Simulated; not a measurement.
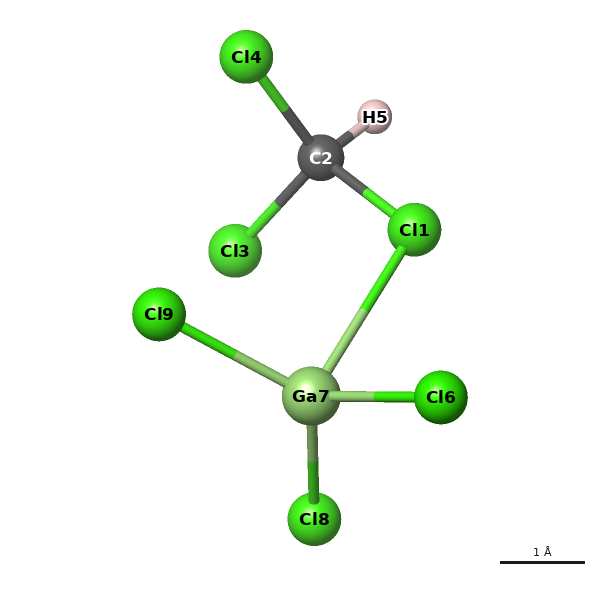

Orthographic view with a scale bar. The geometry was computed by an optimisation with PBE0-D4/def2-TZVP. No frequency run is at hand to confirm it as a minimum.

Write Cartesian coordinates in Å in the frame of the picture: x to the right, y up, z towards the viewer, origin at the mean of the atomic positions.

```xyz
9
CHCl6Ga
Cl   1.22   0.50  -0.05
C    0.09   1.36  -1.16
Cl  -0.94   0.24  -2.00
Cl  -0.80   2.58  -0.28
H    0.74   1.85  -1.88
Cl   1.54  -1.52   2.70
Ga  -0.02  -1.50   1.25
Cl   0.02  -2.99  -0.28
Cl  -1.85  -0.52   1.70
```

Timing: the PBE0-D4/def2-TZVP relaxation behind this needed 40 s on one NVIDIA H100 GPU, with 4 threads (processor not recorded). Shared GPU; development build.
